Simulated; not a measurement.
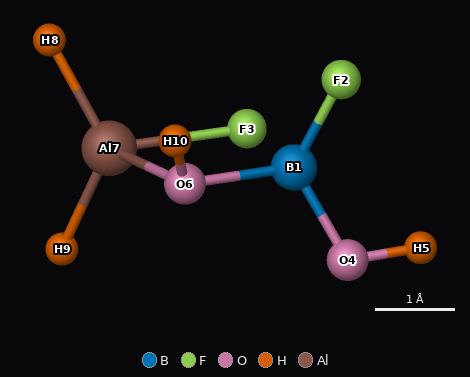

The input geometry (ball-and-stick view, seen at a tilt; atoms are numbered from 1 in the order of the input). Sticks mark near contacts.

# Nudged elastic band of AlBH4O2F2 (part 1 of 2)

AlBH4O2F2, computed with RKS PBE-D4/def2-SVP.

The run did not end well. It belongs to a series of runs on one base structure; here: band between the two ends.

## The input
```yaml
crystal:
  periodic: [false, false, false]
  atoms:
    - { symbol: B, position_ang: [-0.364894, 0.161503, 0.505985] }
    - { symbol: F, position_ang: [-0.245883, -1.124685, 0.930346] }
    - { symbol: F, position_ang: [1.246014, 0.688793, 0.360507] }
    - { symbol: O, position_ang: [-1.029548, 0.486953, -0.647755] }
    - { symbol: H, position_ang: [-0.928226, -0.202401, -1.326219] }
    - { symbol: O, position_ang: [-0.653705, 1.121441, 1.632954] }
    - { symbol: Al, position_ang: [1.084528, 1.962749, 1.661037] }
    - { symbol: H, position_ang: [1.798083, 1.536401, 3.021343] }
    - { symbol: H, position_ang: [1.05532, 3.419963, 1.032126] }
    - { symbol: H, position_ang: [-0.961187, 0.634885, 2.420974] }
basis:
  gaussian: { orbitals: def2-SVP }
hamiltonian:
  xc: pbe
  dispersion: d4
neb:
  order_check: false
  images: 9
  f_tol: 0.05
  max_iterations: 60
  final_atoms:
    - { symbol: B, position_ang: [0.50810731, 0.4685172, -0.29629328] }
    - { symbol: F, position_ang: [-0.98326042, 0.87474196, 2.22936111] }
    - { symbol: F, position_ang: [0.93175121, 0.0737629, -1.50483896] }
    - { symbol: O, position_ang: [-0.7750549, -0.05997229, 0.09032356] }
    - { symbol: H, position_ang: [-1.23446675, -0.67582984, -0.5082514] }
    - { symbol: O, position_ang: [1.12460744, 1.2637021, 0.54762828] }
    - { symbol: Al, position_ang: [0.67593301, 1.84659248, 2.21122356] }
    - { symbol: H, position_ang: [1.5639407, 1.14889738, 3.33838503] }
    - { symbol: H, position_ang: [0.24439128, 3.38261319, 2.20226487] }
    - { symbol: H, position_ang: [-1.05544687, 0.36257692, 1.28149523] }
  initial_path:
    images:
      - { positions_ang: [[-0.364894, 0.161503, 0.505985], [-0.245883, -1.124685, 0.930346], [1.246014, 0.688793, 0.360507], [-1.029548, 0.486953, -0.647755], [-0.928226, -0.202401, -1.326219], [-0.653705, 1.121441, 1.632954], [1.084528, 1.962749, 1.661037], [1.798083, 1.536401, 3.021343], [1.05532, 3.419963, 1.032126], [-0.961187, 0.634885, 2.420974]] }
      - { positions_ang: [[-0.28942779, 0.12902716, 0.40470345], [-0.20898418, -0.89823259, 1.07786144], [1.2333928, 0.54230599, 0.16659242], [-1.05875197, 0.39709649, -0.66998149], [-1.08718948, -0.31989684, -1.175018], [-0.49870485, 1.22099801, 1.41354722], [1.00797249, 1.99553248, 1.75688977], [1.66114486, 1.43999372, 3.05626875], [1.0039919, 3.46470314, 1.32385162], [-0.76294178, 0.71407443, 2.23658283]] }
      - { positions_ang: [[-0.21396157, 0.09655132, 0.30342189], [-0.17208537, -0.67178018, 1.22537688], [1.2207716, 0.39581899, -0.02732216], [-1.08795594, 0.30723998, -0.69220798], [-1.24615295, -0.43739269, -1.023817], [-0.3437047, 1.32055503, 1.19414044], [0.93141698, 2.02831597, 1.85274253], [1.52420672, 1.34358644, 3.0911945], [0.95266381, 3.50944328, 1.61557725], [-0.56469657, 0.79326386, 2.05219166]] }
      - { positions_ang: [[-0.13849536, 0.06407549, 0.20214034], [-0.13518655, -0.44532776, 1.37289232], [1.20815041, 0.24933198, -0.22123674], [-1.11715992, 0.21738347, -0.71443447], [-1.40511643, -0.55488853, -0.872616], [-0.18870455, 1.42011204, 0.97473366], [0.85486146, 2.06109945, 1.9485953], [1.38726858, 1.24717916, 3.12612024], [0.90133571, 3.55418342, 1.90730287], [-0.36645135, 0.87245329, 1.86780048]] }
      - { positions_ang: [[-0.06302915, 0.03159965, 0.10085878], [-0.09828773, -0.21887535, 1.52040776], [1.19552921, 0.10284497, -0.41515133], [-1.14636389, 0.12752697, -0.73666096], [-1.5640799, -0.67238438, -0.721415], [-0.03370441, 1.51966905, 0.75532688], [0.77830595, 2.09388293, 2.04444807], [1.25033044, 1.15077189, 3.16104599], [0.85000761, 3.59892355, 2.1990285], [-0.16820613, 0.95164272, 1.68340931]] }
      - { positions_ang: [[0.01243707, -0.00087619, -0.00042277], [-0.06138892, 0.00757706, 1.6679232], [1.18290801, -0.04364204, -0.60906591], [-1.17556786, 0.03767046, -0.75888744], [-1.72304338, -0.78988022, -0.570214], [0.12129574, 1.61922606, 0.5359201], [0.70175044, 2.12666642, 2.14030083], [1.1133923, 1.05436461, 3.19597174], [0.79867951, 3.64366369, 2.49075412], [0.03003909, 1.03083215, 1.49901814]] }
      - { positions_ang: [[0.11157112, 0.09300249, -0.05959687], [-0.24576322, 0.18101004, 1.78021078], [1.13267665, -0.02016105, -0.78822052], [-1.09546527, 0.01814191, -0.58904524], [-1.62532805, -0.76707014, -0.55782148], [0.32195808, 1.54812127, 0.53826174], [0.69658695, 2.07065163, 2.15448538], [1.20350198, 1.07327116, 3.2244544], [0.68782187, 3.59145359, 2.43305627], [-0.18705811, 0.8971811, 1.45551356]] }
      - { positions_ang: [[0.21070516, 0.18688117, -0.11877097], [-0.43013752, 0.35444302, 1.89249836], [1.08244529, 0.00331994, -0.96737513], [-1.01536268, -0.00138664, -0.41920304], [-1.52761273, -0.74426007, -0.54542896], [0.52262042, 1.47701648, 0.54060337], [0.69142347, 2.01463684, 2.16866992], [1.29361166, 1.09217772, 3.25293706], [0.57696422, 3.53924349, 2.37535842], [-0.4041553, 0.76353006, 1.41200898]] }
      - { positions_ang: [[0.30983921, 0.28075985, -0.17794508], [-0.61451182, 0.527876, 2.00478595], [1.03221393, 0.02680093, -1.14652974], [-0.93526009, -0.02091519, -0.24936084], [-1.4298974, -0.72144999, -0.53303644], [0.72328276, 1.40591168, 0.54294501], [0.68625998, 1.95862205, 2.18285447], [1.38372134, 1.11108427, 3.28141971], [0.46610657, 3.48703339, 2.31766057], [-0.62125249, 0.62987901, 1.36850439]] }
      - { positions_ang: [[0.40897326, 0.37463852, -0.23711918], [-0.79888612, 0.70130898, 2.11707353], [0.98198257, 0.05028191, -1.32568435], [-0.85515749, -0.04044374, -0.07951864], [-1.33218208, -0.69863991, -0.52064392], [0.9239451, 1.33480689, 0.54528664], [0.6810965, 1.90260726, 2.19703902], [1.47383102, 1.12999083, 3.30990237], [0.35524892, 3.43482329, 2.25996272], [-0.83834968, 0.49622796, 1.32499981]] }
      - { positions_ang: [[0.50810731, 0.4685172, -0.29629328], [-0.98326042, 0.87474196, 2.22936111], [0.93175121, 0.0737629, -1.50483896], [-0.7750549, -0.05997229, 0.09032356], [-1.23446675, -0.67582984, -0.5082514], [1.12460744, 1.2637021, 0.54762828], [0.67593301, 1.84659248, 2.21122356], [1.5639407, 1.14889738, 3.33838503], [0.24439128, 3.38261319, 2.20226487], [-1.05544687, 0.36257692, 1.28149523]] }
```

Launched with:
```bash
dft run input.yaml --threads 4 --pin off --max-ram 5120MiB --backend cpu --events-out ev --progress --plain --runs-dir out
```

## Log
```
Engine: dft, aarch64-unknown-linux-gnu
Functional definition: PBE
  parameter kappa = 0.804
  parameter beta = 0.06672455060314922
  exchange = pbe_x(kappa = kappa, mu = beta*pi^2/3)
  correlation = pbe_c(beta = beta)
1161 factors; their error is unknown
mean field evaluation 1: about -16839.5933 eV, gradient 7.3e1 eV
mean field evaluation 2: about -16816.7869 eV, gradient 1.3e2 eV
mean field evaluation 4: about -16848.4810 eV, gradient 8.6e0 eV
mean field evaluation 8: about -16848.5903 eV, gradient 1.8e-1 eV
mean field evaluation 16: about -16848.5382 eV, gradient 9.9e-5 eV
mean field -16848.53823426 eV, -619.1723597597 hartree, gradient 2.5e-5 eV, S^2 0.000000; 0 other end points of the search recorded, 0 dependent functions left out
the calculation of the forces begins
reference -16848.53827559 eV, -619.1723612784 hartree; 28, 28 occupied and 80, 80 virtual orbitals, 1161 factors
1161 factors; their error is unknown
mean field evaluation 32: about -16848.4940 eV, gradient 6.0e-4 eV
mean field -16848.49402971 eV, -619.1707352722 hartree, gradient 2.8e-5 eV, S^2 0.000000; 0 other end points of the search recorded, 0 dependent functions left out
[... from here on the field's lines of each further geometry are left out, up to the last ...]
NEB iter   1: max|band force component| = 5.293e1 eV/Å  barrier→ = 11.5245 eV  barrier← = 11.4754 eV  Δτ_max = 0.2000 Å  (296 SCF iters)
NEB iter   2: max|band force component| = 6.024e0 eV/Å  barrier→ = 3.9024 eV  barrier← = 3.8533 eV  Δτ_max = 0.1973 Å  (296 SCF iters)
NEB iter   3: max|band force component| = 3.826e0 eV/Å  barrier→ = 2.9263 eV  barrier← = 2.8772 eV  Δτ_max = 0.2000 Å  (293 SCF iters)
NEB iter   4: max|band force component| = 1.964e0 eV/Å  barrier→ = 2.4309 eV  barrier← = 2.3818 eV  Δτ_max = 0.1991 Å  (280 SCF iters)
NEB iter   5: max|band force component| = 1.242e0 eV/Å  barrier→ = 2.4004 eV  barrier← = 2.3513 eV  Δτ_max = 0.1995 Å  (264 SCF iters)
NEB iter   6: max|band force component| = 7.043e-1 eV/Å  barrier→ = 2.3655 eV  barrier← = 2.3164 eV  Δτ_max = 0.1985 Å  (265 SCF iters)
NEB iter   7: max|band force component| = 1.229e0 eV/Å  barrier→ = 2.3549 eV  barrier← = 2.3058 eV  Δτ_max = 0.0997 Å  (271 SCF iters)
NEB iter   8: max|band force component| = 5.944e-1 eV/Å  barrier→ = 2.2897 eV  barrier← = 2.2406 eV  Δτ_max = 0.2000 Å  (253 SCF iters)
NEB iter   9: max|band force component| = 6.591e-1 eV/Å  barrier→ = 2.1794 eV  barrier← = 2.1303 eV  Δτ_max = 0.1013 Å  (263 SCF iters)
NEB iter  10: max|band force component| = 5.639e-1 eV/Å  barrier→ = 2.0851 eV  barrier← = 2.0360 eV  Δτ_max = 0.0998 Å  (254 SCF iters)
NEB iter  11: max|band force component| = 6.904e-1 eV/Å  barrier→ = 1.9535 eV  barrier← = 1.9044 eV  Δτ_max = 0.1004 Å  (250 SCF iters)
NEB iter  12: max|band force component| = 5.035e-1 eV/Å  barrier→ = 1.8517 eV  barrier← = 1.8026 eV  Δτ_max = 0.1000 Å  (251 SCF iters)
NEB iter  13: max|band force component| = 5.940e-1 eV/Å  barrier→ = 1.6518 eV  barrier← = 1.6027 eV  Δτ_max = 0.0503 Å  (250 SCF iters)
NEB iter  14: max|band force component| = 5.340e-1 eV/Å  barrier→ = 1.5663 eV  barrier← = 1.5172 eV  Δτ_max = 0.0503 Å  (250 SCF iters)
NEB iter  15: max|band force component| = 6.319e-1 eV/Å  barrier→ = 1.4782 eV  barrier← = 1.4291 eV  CI = image 5  Δτ_max = 0.0502 Å  (246 SCF iters)
NEB iter  16: max|band force component| = 6.739e-1 eV/Å  barrier→ = 1.5310 eV  barrier← = 1.4819 eV  CI = image 5  Δτ_max = 0.0503 Å  (251 SCF iters)
NEB iter  17: max|band force component| = 7.107e-1 eV/Å  barrier→ = 1.5643 eV  barrier← = 1.5152 eV  CI = image 5  Δτ_max = 0.0504 Å  (251 SCF iters)
NEB iter  18: max|band force component| = 6.978e-1 eV/Å  barrier→ = 1.5802 eV  barrier← = 1.5311 eV  CI = image 5  Δτ_max = 0.0505 Å  (250 SCF iters)
NEB iter  19: max|band force component| = 6.768e-1 eV/Å  barrier→ = 1.5868 eV  barrier← = 1.5377 eV  CI = image 5  Δτ_max = 0.1030 Å  (251 SCF iters)
NEB iter  20: max|band force component| = 6.673e-1 eV/Å  barrier→ = 1.5877 eV  barrier← = 1.5386 eV  CI = image 5  Δτ_max = 0.0503 Å  (250 SCF iters)
NEB iter  21: max|band force component| = 5.823e-1 eV/Å  barrier→ = 1.5862 eV  barrier← = 1.5371 eV  CI = image 5  Δτ_max = 0.0502 Å  (251 SCF iters)
NEB iter  22: max|band force component| = 5.179e-1 eV/Å  barrier→ = 1.5887 eV  barrier← = 1.5396 eV  CI = image 5  Δτ_max = 0.0501 Å  (251 SCF iters)
NEB iter  23: max|band force component| = 6.029e-1 eV/Å  barrier→ = 1.5927 eV  barrier← = 1.5436 eV  CI = image 5  Δτ_max = 0.0500 Å  (248 SCF iters)
NEB iter  24: max|band force component| = 8.321e-1 eV/Å  barrier→ = 1.6029 eV  barrier← = 1.5538 eV  CI = image 5  Δτ_max = 0.0250 Å  (247 SCF iters)
NEB iter  25: max|band force component| = 7.789e-1 eV/Å  barrier→ = 1.6047 eV  barrier← = 1.5556 eV  CI = image 5  Δτ_max = 0.0505 Å  (255 SCF iters)
NEB iter  26: max|band force component| = 8.921e-1 eV/Å  barrier→ = 1.6141 eV  barrier← = 1.5650 eV  CI = image 5  Δτ_max = 0.0501 Å  (251 SCF iters)
NEB iter  27: max|band force component| = 5.718e-1 eV/Å  barrier→ = 1.6124 eV  barrier← = 1.5633 eV  CI = image 5  Δτ_max = 0.1004 Å  (251 SCF iters)
NEB iter  28: max|band force component| = 8.042e-1 eV/Å  barrier→ = 1.6041 eV  barrier← = 1.5550 eV  CI = image 5  Δτ_max = 0.0500 Å  (254 SCF iters)
NEB iter  29: max|band force component| = 5.246e-1 eV/Å  barrier→ = 1.6013 eV  barrier← = 1.5522 eV  CI = image 5  Δτ_max = 0.0999 Å  (252 SCF iters)
NEB iter  30: max|band force component| = 5.420e-1 eV/Å  barrier→ = 1.6039 eV  barrier← = 1.5548 eV  CI = image 5  Δτ_max = 0.1994 Å  (249 SCF iters)
NEB iter  31: max|band force component| = 1.069e0 eV/Å  barrier→ = 1.6083 eV  barrier← = 1.5592 eV  CI = image 5  Δτ_max = 0.1001 Å  (247 SCF iters)
NEB iter  32: max|band force component| = 7.396e-1 eV/Å  barrier→ = 1.6238 eV  barrier← = 1.5747 eV  CI = image 5  Δτ_max = 0.1005 Å  (243 SCF iters)
NEB iter  33: max|band force component| = 4.232e-1 eV/Å  barrier→ = 1.6391 eV  barrier← = 1.5900 eV  CI = image 5  Δτ_max = 0.1004 Å  (249 SCF iters)
NEB iter  34: max|band force component| = 3.743e-1 eV/Å  barrier→ = 1.6661 eV  barrier← = 1.6170 eV  CI = image 5  Δτ_max = 0.1007 Å  (251 SCF iters)
NEB iter  35: max|band force component| = 4.835e-1 eV/Å  barrier→ = 1.6734 eV  barrier← = 1.6243 eV  CI = image 5  Δτ_max = 0.0502 Å  (251 SCF iters)
NEB iter  36: max|band force component| = 5.557e-1 eV/Å  barrier→ = 1.6782 eV  barrier← = 1.6291 eV  CI = image 5  Δτ_max = 0.0501 Å  (249 SCF iters)
NEB iter  37: max|band force component| = 5.553e-1 eV/Å  barrier→ = 1.6764 eV  barrier← = 1.6273 eV  CI = image 5  Δτ_max = 0.1006 Å  (251 SCF iters)
NEB iter  38: max|band force component| = 5.658e-1 eV/Å  barrier→ = 1.6738 eV  barrier← = 1.6247 eV  CI = image 5  Δτ_max = 0.0501 Å  (244 SCF iters)
NEB iter  39: max|band force component| = 4.854e-1 eV/Å  barrier→ = 1.6707 eV  barrier← = 1.6216 eV  CI = image 5  Δτ_max = 0.0502 Å  (248 SCF iters)
NEB iter  40: max|band force component| = 3.049e-1 eV/Å  barrier→ = 1.6720 eV  barrier← = 1.6229 eV  CI = image 5  Δτ_max = 0.0502 Å  (246 SCF iters)
NEB iter  41: max|band force component| = 1.942e-1 eV/Å  barrier→ = 1.6690 eV  barrier← = 1.6199 eV  CI = image 5  Δτ_max = 0.0502 Å  (248 SCF iters)
NEB iter  42: max|band force component| = 1.498e-1 eV/Å  barrier→ = 1.6660 eV  barrier← = 1.6169 eV  CI = image 5  Δτ_max = 0.0502 Å  (249 SCF iters)
NEB iter  43: max|band force component| = 2.075e-1 eV/Å  barrier→ = 1.6625 eV  barrier← = 1.6134 eV  CI = image 5  Δτ_max = 0.0251 Å  (252 SCF iters)
NEB iter  44: max|band force component| = 1.684e-1 eV/Å  barrier→ = 1.6602 eV  barrier← = 1.6111 eV  CI = image 5  Δτ_max = 0.0250 Å  (252 SCF iters)
NEB iter  45: max|band force component| = 1.773e-1 eV/Å  barrier→ = 1.6587 eV  barrier← = 1.6097 eV  CI = image 5  Δτ_max = 0.0250 Å  (239 SCF iters)
NEB iter  46: max|band force component| = 1.888e-1 eV/Å  barrier→ = 1.6572 eV  barrier← = 1.6081 eV  CI = image 5  Δτ_max = 0.0250 Å  (246 SCF iters)
NEB iter  47: max|band force component| = 2.057e-1 eV/Å  barrier→ = 1.6557 eV  barrier← = 1.6066 eV  CI = image 5  Δτ_max = 0.0503 Å  (247 SCF iters)
NEB iter  48: max|band force component| = 2.916e-1 eV/Å  barrier→ = 1.6528 eV  barrier← = 1.6037 eV  CI = image 5  Δτ_max = 0.0501 Å  (250 SCF iters)
NEB iter  49: max|band force component| = 3.660e-1 eV/Å  barrier→ = 1.6499 eV  barrier← = 1.6008 eV  CI = image 5  Δτ_max = 0.1008 Å  (252 SCF iters)
NEB iter  50: max|band force component| = 5.162e-1 eV/Å  barrier→ = 1.6456 eV  barrier← = 1.5965 eV  CI = image 5  Δτ_max = 0.1990 Å  (249 SCF iters)
NEB iter  51: max|band force component| = 7.545e-1 eV/Å  barrier→ = 1.6407 eV  barrier← = 1.5916 eV  CI = image 5  Δτ_max = 0.2000 Å  (263 SCF iters)
NEB iter  52: max|band force component| = 1.263e0 eV/Å  barrier→ = 1.6340 eV  barrier← = 1.5849 eV  CI = image 5  Δτ_max = 0.1004 Å  (268 SCF iters)
NEB iter  53: max|band force component| = 4.908e-1 eV/Å  barrier→ = 1.6220 eV  barrier← = 1.5729 eV  CI = image 5  Δτ_max = 0.2000 Å  (249 SCF iters)
NEB iter  54: max|band force component| = 4.625e-1 eV/Å  barrier→ = 1.5877 eV  barrier← = 1.5386 eV  CI = image 5  Δτ_max = 0.2000 Å  (261 SCF iters)
NEB iter  55: max|band force component| = 4.501e-1 eV/Å  barrier→ = 1.5092 eV  barrier← = 1.4601 eV  CI = image 5  Δτ_max = 0.2000 Å  (256 SCF iters)
NEB iter  56: max|band force component| = 1.233e0 eV/Å  barrier→ = 1.3840 eV  barrier← = 1.3349 eV  CI = image 5  Δτ_max = 0.1008 Å  (266 SCF iters)
NEB iter  57: max|band force component| = 1.305e0 eV/Å  barrier→ = 1.4015 eV  barrier← = 1.3524 eV  CI = image 5  Δτ_max = 0.2000 Å  (249 SCF iters)
NEB iter  58: max|band force component| = 4.084e-1 eV/Å  barrier→ = 1.2677 eV  barrier← = 1.2186 eV  CI = image 5  Δτ_max = 0.1999 Å  (253 SCF iters)
NEB iter  59: max|band force component| = 5.692e-1 eV/Å  barrier→ = 1.2206 eV  barrier← = 1.1715 eV  CI = image 5  Δτ_max = 0.1014 Å  (268 SCF iters)
the calculation of the forces begins
reference -16848.50614406 eV, -619.1711804665 hartree; 28, 28 occupied and 80, 80 virtual orbitals, 1161 factors
these checks for a lower state are left out or cut short: starts, cluster_reference, orbital_swaps, neighbouring_geometries, increment
1161 factors; their error is unknown
mean field -16848.25633087 eV, -619.1620000010 hartree, gradient 1.3e-5 eV, S^2 0.000000; 0 other end points of the search recorded, 0 dependent functions left out
the calculation of the forces begins
reference -16848.25637363 eV, -619.1620015724 hartree; 28, 28 occupied and 80, 80 virtual orbitals, 1161 factors
NEB iter  60: max|band force component| = 2.597e0 eV/Å  barrier→ = 1.2017 eV  barrier← = 1.1526 eV  CI = image 6  Δτ_max = 0.0999 Å  (250 SCF iters)
```

Run time: the PBE-D4/def2-SVP path search behind this (10 atoms in its input) lasted 7.6 min of wall time on 4 threads of Arm Neoverse V2, with a peak memory of 0.15 GiB. The host was shared with other jobs. The program was a development build.
